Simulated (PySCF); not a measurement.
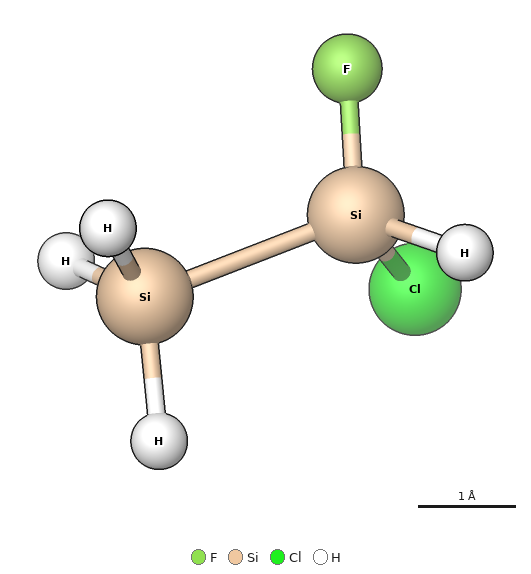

The input geometry (ball-and-stick view, seen at a tilt). Bond lengths as drawn: Cl–Si 2.08 Å, F–Si 1.54 Å, H–Si 1.41 to 1.51 Å and Si–Si 2.39 Å.

**Si2H4ClF: geometry relaxation (part 1 of 3)**

Si2H4ClF, SMILES F[SiH]([SiH3])Cl, computed with HF/STO-6G, RHF (PySCF 2.14.0).

The run did not end well. The atoms were displaced at random from an optimised geometry.

### Log
```
#|     Arguments passed to driver run_optimizer():      |#
convergence_set           GAU_TIGHT
customengine              <pyscf.geomopt.geometric_solver.PySCFEngine object>
maxiter                   100
----------------------------------------------------------
Custom engine selected.
Bonds will be generated from interatomic distances less than 1.20 times sum of covalent radii
24 internal coordinates being used (instead of 24 Cartesians)
Internal coordinate system (atoms numbered from 1):
Distance 1-2
Distance 2-3
Distance 2-4
Distance 2-5
Distance 3-6
Distance 3-7
Distance 3-8
Angle 1-2-3
Angle 1-2-4
Angle 1-2-5
Angle 3-2-4
Angle 3-2-5
Angle 4-2-5
Angle 2-3-6
Angle 2-3-7
Angle 2-3-8
Angle 6-3-7
Angle 6-3-8
Angle 7-3-8
Dihedral 1-2-3-6
Dihedral 1-2-3-7
Dihedral 1-2-3-8
Dihedral 4-2-3-6
Dihedral 4-2-3-7
Dihedral 4-2-3-8
Dihedral 5-2-3-6
Dihedral 5-2-3-7
Dihedral 5-2-3-8
Translation-X 1-8
Translation-Y 1-8
Translation-Z 1-8
Rotation-A 1-8
Rotation-B 1-8
Rotation-C 1-8
<class 'geometric.internal.Distance'> : 7
<class 'geometric.internal.Angle'> : 12
<class 'geometric.internal.Dihedral'> : 9
<class 'geometric.internal.TranslationX'> : 1
<class 'geometric.internal.TranslationY'> : 1
<class 'geometric.internal.TranslationZ'> : 1
<class 'geometric.internal.RotationA'> : 1
<class 'geometric.internal.RotationB'> : 1
<class 'geometric.internal.RotationC'> : 1
> ===== Optimization Info: ====
> Job type: Energy minimization
> Maximum number of optimization cycles: 100
> Initial / maximum trust radius (Angstrom): 0.100 / 0.300
> Convergence Criteria:
> Will converge when all 5 criteria are reached:
>  |Delta-E| < 1.00e-06
>  RMS-Grad  < 1.00e-05
>  Max-Grad  < 1.50e-05
>  RMS-Disp  < 4.00e-05
>  Max-Disp  < 6.00e-05
> === End Optimization Info ===

Geometry optimization cycle 1
Cartesian coordinates (Angstrom)
 Atom        New coordinates             dX        dY        dZ
   F  -1.330313   1.708982   0.143958    0.000000 -0.000000  0.000000
  Si  -0.351552   0.823151  -0.650553    0.000000  0.000000  0.000000
  Si   0.535176  -0.869146   0.790657    0.000000  0.000000  0.000000
  Cl  -1.586451  -0.094573  -2.052040    0.000000  0.000000  0.000000
   H   0.611388   1.595140  -1.516993    0.000000  0.000000  0.000000
   H   1.203343  -0.134143   1.785901    0.000000  0.000000  0.000000
   H   1.396157  -1.759024  -0.078686   -0.000000  0.000000  0.000000
   H  -0.667856  -1.584496   1.314491    0.000000  0.000000 -0.000000

WARN: Mole.unit (angstrom) is changed to Bohr

converged SCF energy = -1135.13997145054
--------------- RHF_Scanner gradients ---------------
         x                y                z
0 F     0.0319377715    -0.0435585872    -0.0292641011
1 Si    -0.0753977628     0.0516305721     0.0248183614
2 Si     0.0332840641     0.0040079975     0.0568194906
3 Cl     0.0062578264     0.0066460885     0.0098135736
4 H     0.0259968576     0.0153499590    -0.0291370261
5 H    -0.0087986368     0.0060411690    -0.0085059835
6 H     0.0224832500    -0.0252324310    -0.0340087908
7 H    -0.0357633699    -0.0148847678     0.0094644760
----------------------------------------------
cycle 1: E = -1135.13997145  dE = -1135.14  norm(grad) = 0.152013
Step    0 : Gradient = 5.374e-02/9.469e-02 (rms/max) Energy = -1135.1399714505
Hessian Eigenvalues: 2.30000e-02 5.00000e-02 5.00000e-02 ... 2.37325e-01 2.67359e-01 6.46219e-01

Geometry optimization cycle 2
Cartesian coordinates (Angstrom)
 Atom        New coordinates             dX        dY        dZ
   F  -1.302048   1.759910   0.149538    0.028265  0.050928  0.005580
  Si  -0.344739   0.772591  -0.643855    0.006813 -0.050560  0.006698
  Si   0.497516  -0.818446   0.714630   -0.037660  0.050700 -0.076027
  Cl  -1.580928  -0.134803  -2.084983    0.005523 -0.040230 -0.032943
   H   0.575197   1.505211  -1.401875   -0.036191 -0.089929  0.115118
   H   1.218734  -0.188921   1.764583    0.015391 -0.054778 -0.021318
   H   1.313962  -1.670989  -0.013621   -0.082195  0.088035  0.065065
   H  -0.567802  -1.538663   1.252319    0.100054  0.045833 -0.062172
converged SCF energy = -1135.1638855305
--------------- RHF_Scanner gradients ---------------
         x                y                z
0 F     0.0081314465    -0.0127626680    -0.0071562607
1 Si     0.0044550133     0.0206180827     0.0042152038
2 Si     0.0019589666    -0.0193944606    -0.0046840081
3 Cl    -0.0011415906    -0.0003818565    -0.0010990568
4 H    -0.0098601247    -0.0087927437     0.0049235190
5 H    -0.0009974730     0.0018355897     0.0016439912
6 H    -0.0128434769     0.0108101962     0.0087033577
7 H     0.0102972388     0.0080678601    -0.0065467460
----------------------------------------------
cycle 2: E = -1135.16388553  dE = -0.0239141  norm(grad) = 0.0438738
Step    1 : Displace = 9.977e-02/1.505e-01 (rms/max) Trust = 1.000e-01 (=) Grad = 1.551e-02/2.151e-02 (rms/max) E (change) = -1135.1638855305 (-2.391e-02) Quality = 0.777
Hessian Eigenvalues: 2.29999e-02 5.00000e-02 5.00000e-02 ... 2.53977e-01 2.73092e-01 6.03157e-01

Geometry optimization cycle 3
Cartesian coordinates (Angstrom)
 Atom        New coordinates             dX        dY        dZ
   F  -1.307291   1.796294   0.137279   -0.005243  0.036384 -0.012260
  Si  -0.364283   0.764929  -0.647352   -0.019544 -0.007663 -0.003496
  Si   0.485964  -0.811722   0.713182   -0.011552  0.006723 -0.001448
  Cl  -1.593180  -0.138997  -2.095575   -0.012253 -0.004194 -0.010592
   H   0.594260   1.518903  -1.389840    0.019064  0.013692  0.012036
   H   1.223716  -0.192168   1.754848    0.004982 -0.003247 -0.009735
   H   1.346708  -1.683375  -0.022145    0.032746 -0.012386 -0.008524
   H  -0.576002  -1.567972   1.286338   -0.008200 -0.029309  0.034019
converged SCF energy = -1135.16561780754
--------------- RHF_Scanner gradients ---------------
         x                y                z
0 F     0.0025361538    -0.0029011513    -0.0015492556
1 Si    -0.0010280230    -0.0002384681     0.0076048448
2 Si    -0.0020853305     0.0098077081    -0.0018827142
3 Cl    -0.0016205590    -0.0014263664    -0.0019446124
4 H     0.0015246352     0.0017979756    -0.0019201180
5 H    -0.0002387879    -0.0006122585     0.0008267071
6 H     0.0036865745    -0.0045488592    -0.0027196016
7 H    -0.0027746632    -0.0018785803     0.0015847499
----------------------------------------------
cycle 3: E = -1135.16561781  dE = -0.00173228  norm(grad) = 0.0159531
Step    2 : Displace = 2.877e-02/4.558e-02 (rms/max) Trust = 1.414e-01 (+) Grad = 5.640e-03/1.020e-02 (rms/max) E (change) = -1135.1656178075 (-1.732e-03) Quality = 0.808
Hessian Eigenvalues: 2.29955e-02 5.00000e-02 5.00000e-02 ... 2.65777e-01 3.26508e-01 5.72122e-01

Geometry optimization cycle 4
Cartesian coordinates (Angstrom)
 Atom        New coordinates             dX        dY        dZ
   F  -1.313628   1.808286   0.127256   -0.006337  0.011992 -0.010022
  Si  -0.370493   0.766164  -0.651403   -0.006211  0.001236 -0.004051
  Si   0.485897  -0.821791   0.719224   -0.000067 -0.010069  0.006041
  Cl  -1.593962  -0.129940  -2.101429   -0.000782  0.009058 -0.005854
   H   0.596475   1.512910  -1.383725    0.002215 -0.005993  0.006114
   H   1.228678  -0.192686   1.750369    0.004962 -0.000518 -0.004479
   H   1.342709  -1.676335  -0.019002   -0.003999  0.007040  0.003143
   H  -0.565784  -1.580717   1.295446    0.010218 -0.012745  0.009108
converged SCF energy = -1135.16583510367
--------------- RHF_Scanner gradients ---------------
         x                y                z
0 F     0.0006453923    -0.0005552160    -0.0002974459
1 Si    -0.0016917264     0.0020915212    -0.0001152239
2 Si     0.0019004096    -0.0007248581     0.0007041872
3 Cl    -0.0003679589    -0.0004580762    -0.0004293284
4 H     0.0004428700     0.0007624920    -0.0006677225
5 H    -0.0002251114    -0.0004451214     0.0000528731
6 H     0.0000002879    -0.0002289381     0.0003691055
7 H    -0.0007041629    -0.0004418035     0.0003835549
----------------------------------------------
cycle 4: E = -1135.1658351  dE = -0.000217296  norm(grad) = 0.00396575
Step    3 : Displace = 1.196e-02/1.872e-02 (rms/max) Trust = 2.000e-01 (+) Grad = 1.402e-03/2.693e-03 (rms/max) E (change) = -1135.1658351037 (-2.173e-04) Quality = 0.963
Hessian Eigenvalues: 2.29578e-02 5.00000e-02 5.00000e-02 ... 2.62509e-01 3.00444e-01 5.59344e-01

Geometry optimization cycle 5
Cartesian coordinates (Angstrom)
 Atom        New coordinates             dX        dY        dZ
   F  -1.314563   1.807649   0.127241   -0.000935 -0.000637 -0.000015
  Si  -0.370571   0.761410  -0.647994   -0.000078 -0.004754  0.003409
  Si   0.482129  -0.820988   0.718491   -0.003768  0.000804 -0.000732
  Cl  -1.591119  -0.128820  -2.100781    0.002843  0.001120  0.000649
   H   0.601600   1.501810  -1.374160    0.005124 -0.011100  0.009565
   H   1.227827  -0.184977   1.743874   -0.000851  0.007709 -0.006495
   H   1.338637  -1.669085  -0.026410   -0.004072  0.007251 -0.007408
   H  -0.564048  -1.581109   1.296474    0.001736 -0.000391  0.001028
converged SCF energy = -1135.16586870764
--------------- RHF_Scanner gradients ---------------
         x                y                z
0 F    -0.0000795786     0.0000951054     0.0001967426
1 Si     0.0005849967    -0.0000605766    -0.0004644009
2 Si    -0.0002532978    -0.0005571157    -0.0000583777
3 Cl     0.0001981259     0.0000068062     0.0003069350
4 H    -0.0004661771    -0.0002963111     0.0002708360
5 H    -0.0000732989     0.0000919772    -0.0000235867
6 H    -0.0002239962     0.0002783469     0.0001460511
7 H     0.0003132259     0.0004417676    -0.0003741994
----------------------------------------------
cycle 5: E = -1135.16586871  dE = -3.3604e-05  norm(grad) = 0.00144991
Step    4 : Displace = 8.156e-03/1.558e-02 (rms/max) Trust = 2.828e-01 (+) Grad = 5.126e-04/7.494e-04 (rms/max) E (change) = -1135.1658687076 (-3.360e-05) Quality = 0.852
Hessian Eigenvalues: 2.27516e-02 5.00000e-02 5.00000e-02 ... 2.68592e-01 3.18292e-01 5.62745e-01

Geometry optimization cycle 6
Cartesian coordinates (Angstrom)
 Atom        New coordinates             dX        dY        dZ
   F  -1.315937   1.808507   0.125611   -0.001374  0.000858 -0.001630
  Si  -0.371859   0.761303  -0.648191   -0.001288 -0.000107 -0.000197
  Si   0.481831  -0.821066   0.719083   -0.000298 -0.000078  0.000592
  Cl  -1.591870  -0.126451  -2.103602   -0.000752  0.002369 -0.002821
   H   0.602596   1.501577  -1.373452    0.000996 -0.000233  0.000708
   H   1.229060  -0.185166   1.743567    0.001233 -0.000189 -0.000307
   H   1.338472  -1.669304  -0.026335   -0.000164 -0.000219  0.000075
   H  -0.562400  -1.583509   1.300055    0.001647 -0.002400  0.003581
converged SCF energy = -1135.16587326152
--------------- RHF_Scanner gradients ---------------
         x                y                z
0 F    -0.0000917152     0.0001473167     0.0001394895
1 Si     0.0001780496    -0.0001889554    -0.0001545239
2 Si     0.0000196941    -0.0000897349    -0.0001345792
3 Cl     0.0000368233    -0.0000120650     0.0000882157
4 H    -0.0000581216     0.0000058844    -0.0000195603
5 H    -0.0000067432     0.0000126500     0.0000538444
6 H    -0.0000582608     0.0000999563     0.0000769028
7 H    -0.0000197261     0.0000249479    -0.0000497890
----------------------------------------------
cycle 6: E = -1135.16587326  dE = -4.55388e-06  norm(grad) = 0.000454291
Step    5 : Displace = 2.402e-03/4.625e-03 (rms/max) Trust = 3.000e-01 (+) Grad = 1.606e-04/3.021e-04 (rms/max) E (change) = -1135.1658732615 (-4.554e-06) Quality = 1.234
Hessian Eigenvalues: 2.07993e-02 5.00000e-02 5.00000e-02 ... 2.61982e-01 3.12815e-01 5.59366e-01

Geometry optimization cycle 7
Cartesian coordinates (Angstrom)
 Atom        New coordinates             dX        dY        dZ
   F  -1.317243   1.808498   0.124643   -0.001306 -0.000009 -0.000968
  Si  -0.372707   0.761152  -0.648053   -0.000847 -0.000151  0.000139
  Si   0.481547  -0.821185   0.719494   -0.000284 -0.000119  0.000411
  Cl  -1.591629  -0.124921  -2.105642    0.000241  0.001530 -0.002040
   H   0.603261   1.500923  -1.371863    0.000665 -0.000654  0.001589
   H   1.230078  -0.184672   1.742510    0.001018  0.000494 -0.001057
   H   1.337783  -1.669773  -0.026841   -0.000689 -0.000470 -0.000506
   H  -0.561198  -1.584130   1.302488    0.001202 -0.000621  0.002434
converged SCF energy = -1135.16587407388
--------------- RHF_Scanner gradients ---------------
         x                y                z
0 F    -0.0000376278     0.0000813065     0.0000487275
1 Si     0.0000574979    -0.0000205964    -0.0000747363
2 Si    -0.0000633000     0.0000575168     0.0001152616
3 Cl    -0.0000285093    -0.0000034116    -0.0000014275
4 H    -0.0000138269    -0.0000175466    -0.0000177491
5 H    -0.0000289896    -0.0000214663     0.0000090363
6 H     0.0000964524    -0.0000595930    -0.0000539866
7 H     0.0000183034    -0.0000162094    -0.0000251258
----------------------------------------------
cycle 7: E = -1135.16587407  dE = -8.12353e-07  norm(grad) = 0.000245639
Step    6 : Displace = 1.758e-03/2.795e-03 (rms/max) Trust = 3.000e-01 (=) Grad = 8.685e-05/1.435e-04 (rms/max) E (change) = -1135.1658740739 (-8.124e-07) Quality = 1.166
Hessian Eigenvalues: 1.23571e-02 4.99997e-02 5.00000e-02 ... 2.65602e-01 3.38089e-01 5.38719e-01

Geometry optimization cycle 8
Cartesian coordinates (Angstrom)
 Atom        New coordinates             dX        dY        dZ
   F  -1.318347   1.807824   0.124328   -0.001104 -0.000675 -0.000315
  Si  -0.373083   0.760972  -0.647820   -0.000377 -0.000179  0.000232
  Si   0.481411  -0.821221   0.719531   -0.000136 -0.000035  0.000037
  Cl  -1.590723  -0.124428  -2.106925    0.000907  0.000493 -0.001283
   H   0.603705   1.501000  -1.370576    0.000444  0.000077  0.001287
   H   1.231257  -0.184242   1.741322    0.001179  0.000430 -0.001188
   H   1.336523  -1.670137  -0.027291   -0.001261 -0.000363 -0.000449
   H  -0.560851  -1.583878   1.304167    0.000348  0.000252  0.001679
converged SCF energy = -1135.16587444114
--------------- RHF_Scanner gradients ---------------
         x                y                z
0 F     0.0000222276     0.0000046281    -0.0000151305
1 Si    -0.0000658188    -0.0000158783     0.0000768903
2 Si     0.0000660773     0.0000566678    -0.0000176884
3 Cl    -0.0000399208     0.0000068580    -0.0000205047
4 H     0.0000680702     0.0000077030    -0.0000579968
5 H    -0.0000210653    -0.0000031846     0.0000070760
6 H     0.0000141951     0.0000234204     0.0000087745
7 H    -0.0000437654    -0.0000802145     0.0000185797
----------------------------------------------
cycle 8: E = -1135.16587444  dE = -3.67262e-07  norm(grad) = 0.000198179
Step    7 : Displace = 1.346e-03/1.750e-03 (rms/max) Trust = 3.000e-01 (=) Grad = 7.007e-05/1.025e-04 (rms/max) E (change) = -1135.1658744411 (-3.673e-07) Quality = 1.394
Hessian Eigenvalues: 4.15857e-03 4.99996e-02 5.00000e-02 ... 3.05736e-01 3.40314e-01 5.67900e-01
```

The PySCF run behind this (8 atoms in its input) was stopped at its time limit after 4.1 min of wall time on one thread of Intel Xeon at 2.7 GHz. The host was shared with other jobs, which can slow a run.
